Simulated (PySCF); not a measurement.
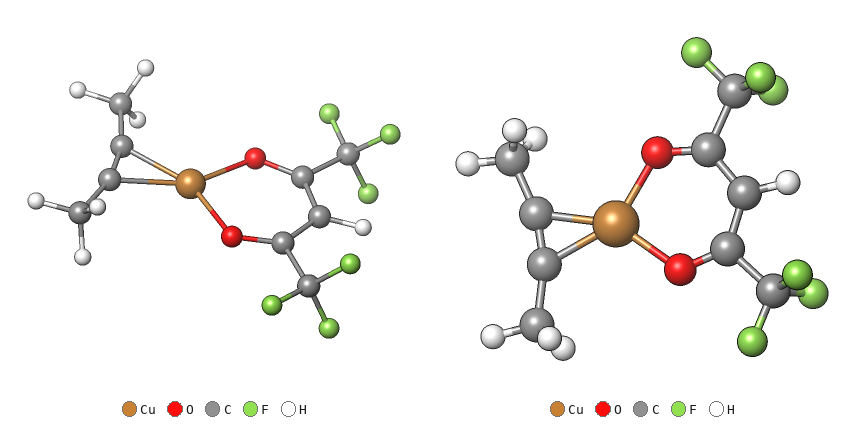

The same structure drawn twice, from different directions.

The species is neutral and a spin singlet. The geometry was computed by an optimisation with PBE0-D3(BJ)/def2-SVP. No frequency run is at hand to confirm it as a minimum.

> Give the formula.

C₉H₇CuF₆O₂, 25 atoms: 9 carbon, 7 hydrogen, 1 copper, 6 fluorine and 2 oxygen.

> Name functional groups in it.

Among them: alkene, C–F bond.

> Write the SMILES.

C[C]1#[C](C)->[Cu]<-12[O]/C(=C\C(=[O]->2)C(F)(F)F)C(F)(F)F

> Count the bonded pairs by element.

7 C–C, 7 C–H, 6 C–F, 2 C–Cu, 2 Cu–O, 2 C–O.

Timing: the PBE0-D3(BJ)/def2-SVP geometry optimisation behind this (25 atoms in its input) took 15 min on 2 threads of Intel Xeon Platinum 8488C, with a peak memory of 3.1 GiB. The host was shared with other jobs.
